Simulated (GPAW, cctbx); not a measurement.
# How far are the atoms of AlN from free atoms?

Aim: compute the bonding part of the density of AlN, find which reflections carry it, and see how it biases an ordinary refinement.

The structure was built from the rock-salt structure type, with a starting volume within about 10 % of a database entry's, and then relaxed; it need not be the stable form. All numbers below are calculated.

## Step 1: Relax the structure

The density hangs on the geometry, so cell and atoms are relaxed first, with the symmetry held. The cutoff is set higher than for the density because stress converges slowly with plane waves.

Settings: GPAW 26.7.0, PBE, 900 eV, 6×6×6 k-points, Fermi–Dirac width 0.05 eV, BFGS to 0.03 eV/Å.

```text
cell
1.0
     0.000000000    2.034703612    2.034703612
     2.034703612    0.000000000    2.034703612
     2.034703612    2.034703612    0.000000000
Al N
1 1
Direct
0.000000000 0.000000000 0.000000000
0.500000000 0.500000000 0.500000000
```

```console
$ OMP_NUM_THREADS=1 mpirun -n 4 gpaw python run.py > gpaw.log
```

```text
BFGS:    0      -14.536983        0.094098
BFGS:    1      -14.537346        0.066686
BFGS:    2      -14.537780        0.000680
cell  2.8842 2.8842 2.8842  60.00 60.00 60.00
volume 16.964 A^3, largest force 0.000 eV/A, largest stress 0.01 GPa
```

After 2 steps the volume has changed by +0.7 % and the energy by -0.001 eV; the largest stress left is 0.01 GPa. It took 6.4 s on 4 cores of Arm Neoverse V1 (shared host), peak memory 0.63 GiB.

Relaxed structure: Fm-3m (no. 225), a = 4.0788 Å, b = 4.0788 Å, c = 4.0788 Å, α = 90.00°, β = 90.00°, γ = 90.00°.

| atom | mult. | x | y | z |
| --- | --- | --- | --- | --- |
| Al1 | 4 | 0 | 0 | 0 |
| N1 | 4 | 1/2 | 0 | 0 |

## Step 2: Density and charge transfer

X-rays see the whole electron density, so the PAW density is rebuilt with its core regions. Subtracting spherical free atoms from the same code cancels the cores and leaves the deformation density Δρ, the part due to bonding.

Settings: PBE, 550 eV, 8×8×8 k-points, Fermi–Dirac width 0.05 eV; primitive cell of 2 atoms.

```console
$ OMP_NUM_THREADS=1 mpirun -n 4 gpaw python run.py > gpaw.log
```

```text
|iter:   1|       0s |  -15.561056 | -0.10 |       |
|iter:   2|       0s |  -15.225348 | -2.19 | -0.63 |
|iter:   3|       0s |  -14.201770 | -0.87 | -0.68 |
...
|iter:   6|       1s |  -14.219429 | -5.55 | -2.85 |
|iter:   7|       1s |  -14.219436c| -6.60 | -3.25 |
|iter:   8|       1s |  -14.219436c| -7.73c| -4.86c|
```

```text
grid (32, 32, 32)  electrons 20.000  moved by bonding 0.560 e
deformation density beyond 0.5 A of the nuclei: max 0.197, min -0.110 e/A^3
atom        x       y       z   Voronoi charge  moment
Al1    0.0000  0.0000  0.0000      0.458       0.00
N 2    0.5000  0.5000  0.5000     -0.458       0.00
mean inner potential of superposed free atoms 23.074 V
total magnetic moment 0.000 muB
```

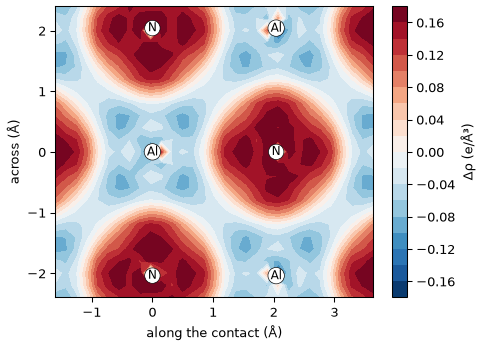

Deformation density in a plane through the shortest contact of the Al atom at the origin; red gains electrons, blue loses them.

N gains most (-0.46 e) and Al loses most (+0.46 e), as electronegativity suggests. Such charges fall far short of formal ones, since overlapping free atoms already put density on their neighbours. Along the shortest contact from the Al atom at the map's origin, Al–N at 2.04 Å, Δρ is +0.08 e/Å³ at the midpoint; the highest value on the line, +0.19, lies at the edge of the range, 0.5 Å from N, and is an atomic rather than a bond feature: the build-up leans to one atom, as in a polar bond or on the flank of an anion. At the midpoints of other shortest contacts it is -0.03 (Al–Al, 2.88 Å) e/Å³. Point values carry grid noise of about 0.01 e/Å³. The run needed 8 iterations, 4.2 s.

## Step 3: From the density to structure factors

The Fourier components of Δρ, added to those of the free atoms, give the static X-ray structure factors; the Mott–Bethe relation turns them into the Fourier components V of the potential that fast electrons feel.

```text
static structure factors of the conventional cell: F in electrons, V (Mott-Bethe) in volts
   h  k  l      d  |F| table  |F| free   |F| DFT   change   |V| free  |V| DFT  change %
   1  1  1  2.3549    18.428    18.499    16.974   -1.526     2.060    2.632     27.7
   0  2  0  2.0394    49.649    49.596    50.514    0.918     8.542    8.284     -3.0
   0  2  2  1.4421    40.519    40.444    40.349   -0.096     5.556    5.570      0.2
   1  3  1  1.2298    17.356    17.230    17.511    0.281     0.692    0.663     -4.2
   2  2  2  1.1774    35.012    34.960    34.730   -0.229     4.218    4.239      0.5
   0  4  0  1.0197    31.053    31.031    31.191    0.160     3.439    3.428     -0.3
   1  3  3  0.9357    14.025    13.911    14.007    0.096     0.597    0.591     -1.0
   0  4  2  0.9120    28.016    28.009    28.021    0.012     2.921    2.921     -0.0
```

The largest X-ray change is -1.53 e on 111, 8.2 % of |F|. For electrons V goes as (Z − F)/g², so a change of F counts against Z − F, which is small at low angle and wherever the atoms' terms cancel: |V| of 111 moves by +27.7 % (2.06 to 2.63 V) against -8.2 % in |F|. The last three rows change by 0.16 e or less, against 1.53 e at the top: the effect is concentrated at low angle. The tabulated Hartree–Fock atoms differ from the free DFT atoms by up to 0.13 e, so the choice of reference atom matters too.

## Step 4: The functional ladder

The same geometry is run with other functionals, to see whether the bonding signal is larger than the spread between approximations. Free atoms are LDA for LDA and PBE otherwise, meta-GGAs and hybrids keep PBE cores; hybrids take a coarser mesh, so PBE is repeated on it.

| run | ΔF 111 (e) | ΔF 020 (e) | ΔF 131 (e) | q(N) (e) | moved (e) | time |
| --- | --- | --- | --- | --- | --- | --- |
| PBE | -1.526 | +0.918 | +0.281 | -0.458 | 0.560 | 4.2 s |
| LDA | -1.506 | +0.896 | +0.274 | -0.451 | 0.550 | 4 s |
| RPBE | -1.548 | +0.915 | +0.315 | -0.469 | 0.566 | 4.2 s |
| r2SCAN | -1.657 | +0.966 | +0.339 | -0.504 | 0.612 | 5.4 s |
| HSE06 5×5×5 | -1.608 | +0.942 | +0.328 | -0.488 | 0.595 | 2.4 min |
| PBE 5×5×5 | -1.534 | +0.927 | +0.282 | -0.460 | 0.563 | 4.1 s |
| PBE 300 eV | -1.166 | +0.549 | +0.659 | -0.403 | 0.591 | 3.9 s |
| PBE 750 eV | -1.543 | +0.936 | +0.258 | -0.459 | 0.556 | 4.9 s |
| PBE 4×4×4 | -1.555 | +0.948 | +0.282 | -0.466 | 0.571 | 3.8 s |
| PBE 2×2×2 (unsound) | -1.887 | +1.292 | +0.294 | -0.558 | 0.702 | 3.8 s |

At the base's settings ΔF(111) spans -1.657 to -1.506 e, a spread of 10 % of the PBE value; over the three listed reflections the spread is at most 23 %, so sign and size hold across the functionals. Like for like on the coarse mesh, ΔF(111) goes from -1.534 e (PBE) to -1.608 e (HSE06), at 35 times the time; the mesh alone moves PBE by -0.008 e. The run marked unsound (k-mesh far too coarse) misses ΔF(111) by 0.361 e. The hybrid runs use crystal symmetry and a single coarse mesh, with no separate check of either. Times are from shared hosts.

## Step 5: Refining ordinary atoms against data with bonding

Routine crystallography fits spherical atoms. To see the bias, intensities are simulated from tabulated atoms plus the DFT change ΔF, so that bonding alone can misfit (1066 reflections of the full sphere, merged to the counts below, to 0.4 Å, 1 % proportional noise plus counting noise, assumed isotropic U as listed, Δρ smeared by the mean U) and refined with cctbx over different ranges.

```
                    range  data      R1   GooF  U Al1 (true 0.0114)  U N1 (true 0.0132)  largest shift (Å)  Δρ max, min (e/Å³)
                 all data    46  0.0106   5.39               0.0113              0.0131             0.0000         0.20, -0.12
 low resolution, d > 0.84     8  0.0192  13.45               0.0101              0.0118             0.0000         0.20, -0.13
     high order, d < 0.75    35  0.0031   0.84               0.0114              0.0132             0.0000         0.03, -0.03
occupancies free, d > 0.7    12  0.0102   7.15               0.0110              0.0158             0.0000         0.14, -0.10
```

With all data GooF is 5.39, so the misfit of spherical atoms stands above the noise; the top residual peak lies 0.00 Å from N and 2.04 Å from Al, on the atom. No U is off by more than 3 s.u. at low resolution. Symmetry fixes every coordinate, so the shifts are zero by construction. With Al1 held at 1 and the scale free, the other occupancies refine to N1 1.070(0.019), on sites that are all full: they absorb part of the misfit, and only ratios to the fixed site mean anything.

## Step 6: Answer

Bonding moves 0.56 e in the primitive cell of AlN and changes the structure factors of the conventional cell in the table above by at most 1.53 e (111, 8.2 %). The shortest bond, Al–N, has Δρ = +0.08 e/Å³ at its midpoint, on a slope that rises towards one atom. At the base's settings ΔF(111) spans -1.657 to -1.506 e, a spread of 10 % of the PBE value; over the three listed reflections the spread is at most 23 %, so sign and size hold across the functionals. With all data GooF is 5.39, so the misfit of spherical atoms stands above the noise. Limits: static density, frozen cores, no spin–orbit coupling.

[Outputs are excerpts: Python notices, other lines and further rows are left out; steps that failed or that the build refused (PBEsol, TPSS) are not shown.]

[Logs are printed without paths, hosts, clocks, repeated set-up lines and the standing remarks that a program may print on its own settings, such as how far it seeks lower states.]
